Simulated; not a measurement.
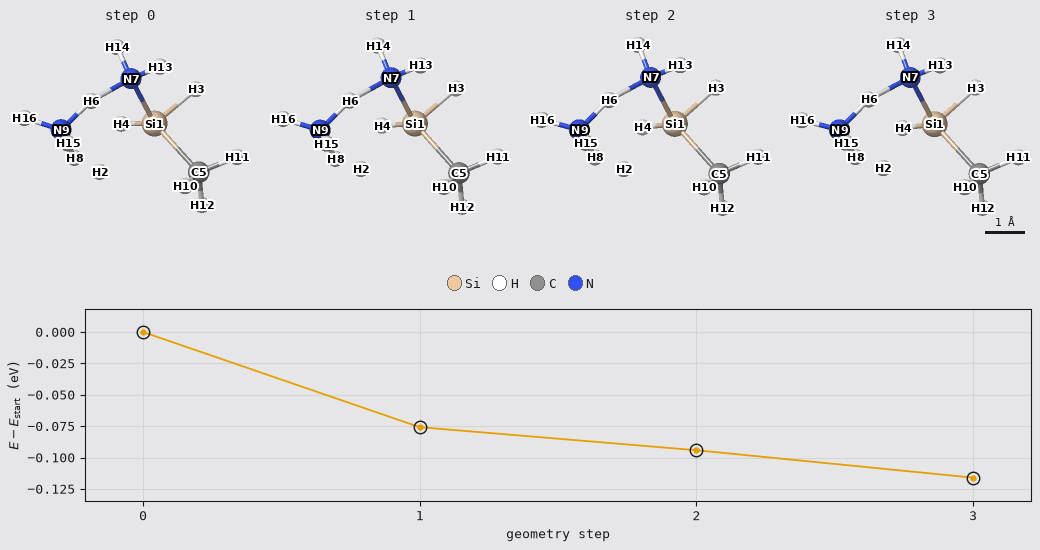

Frames of a saddle-point search of CH12N2Si, marked on the history of the run. The picture is a ball-and-stick view, seen at a tilt.

Theory: RKS PBE0-D4/def2-SVP.

The input:
```yaml
crystal:
  periodic: [false, false, false]
  atoms:
    - {symbol: Si, position_ang: [-0.181600, 0.155400, -1.257000]}
    - {symbol: H, position_ang: [0.651000, -1.334000, -0.198500]}
    - {symbol: H, position_ang: [-0.791400, 1.200800, -2.174900]}
    - {symbol: H, position_ang: [-0.685300, -1.007900, -1.983900]}
    - {symbol: C, position_ang: [1.523200, 0.966000, -1.041700]}
    - {symbol: H, position_ang: [-0.856000, -0.338300, 1.304400]}
    - {symbol: N, position_ang: [-1.220700, 0.497300, 0.202100]}
    - {symbol: H, position_ang: [0.290200, -1.430500, 0.954500]}
    - {symbol: N, position_ang: [-0.333600, -1.158400, 1.919900]}
    - {symbol: H, position_ang: [1.934600, 0.857100, -0.043800]}
    - {symbol: H, position_ang: [1.501400, 2.023900, -1.288100]}
    - {symbol: H, position_ang: [2.214700, 0.492200, -1.728900]}
    - {symbol: H, position_ang: [-1.152700, 1.471700, 0.460600]}
    - {symbol: H, position_ang: [-2.187600, 0.326000, -0.030800]}
    - {symbol: H, position_ang: [0.236000, -0.815300, 2.681500]}
    - {symbol: H, position_ang: [-0.942000, -1.905900, 2.224900]}
basis:
  gaussian: {orbitals: def2-SVP}
hamiltonian: {xc: pbe0, dispersion: d4}
saddle:
  max_steps: 4
  mode_guess:
    - [-0.0870, 0.2349, -0.0194]
    - [0.0751, -0.2124, 0.3421]
    - [0.0213, 0.1105, -0.1209]
    - [0.0344, -0.0591, 0.1070]
    - [-0.0542, -0.0197, 0.0269]
    - [0.2928, -0.1405, 0.3852]
    - [-0.0336, 0.0755, -0.1827]
    - [-0.0998, -0.0380, -0.5913]
    - [0.0198, 0.0397, 0.0457]
    - [-0.0425, -0.0669, 0.0647]
    - [-0.0330, 0.0237, 0.0624]
    - [-0.0455, -0.0265, -0.0259]
    - [-0.0910, 0.0228, -0.1639]
    - [0.0257, -0.0097, 0.0165]
    - [0.0388, 0.0131, 0.0259]
    - [-0.0213, 0.0526, 0.0279]
```

Launched with:
```bash
dft run in.yaml --threads 8 --pin off --events-out ev --progress --plain --max-ram 19148MiB
```

Question: Describe the path.

Answer: The relaxation stopped without meeting its thresholds, so the last structure isn't shown to be converged. The input was poor on purpose: too few steps. The largest move after the best rigid fit is that of H2, 0.15 Å. Largest moves by element: H 0.15 Å, C 0.07 Å, N 0.04 Å, Si 0.03 Å. Near-neighbour distances that change, for instance: Si1–H2 2.008 → 1.885 Å, Si1–H4 1.461 → 1.509 Å, H6–N7 1.430 → 1.466 Å, Si1–N7 1.824 → 1.850 Å. Bond angles that change, for instance: H4–Si1–C5 134.9° → 128.4°, C5–Si1–N7 109.9° → 113.7°, H4–Si1–N7 110.5° → 114.1°. The energy falls by 0.116 eV in 3 geometry steps. The largest force component goes from 0.67 to 0.35 eV/Å. From step 0 to 1: H2 moves most (0.10 Å), energy −0.076 eV. From step 1 to 2: H2 moves most (0.07 Å), energy −0.018 eV. From step 2 to 3: H2 moves most (0.03 Å), energy −0.022 eV.

```json
{"step": "0", "E − E(0), eV": "0.0000", "largest force component, eV/Å": "0.6659"}
{"step": "1", "E − E(0), eV": "-0.0758", "largest force component, eV/Å": "0.4107"}
{"step": "2", "E − E(0), eV": "-0.0941", "largest force component, eV/Å": "0.3616"}
{"step": "3", "E − E(0), eV": "-0.1160", "largest force component, eV/Å": "0.3469"}
```

Time and hardware: the run behind this (16 atoms in its input) lasted 9.5 s of wall time on 8 threads of Arm Neoverse V1. The host was shared, and the program was a development build.
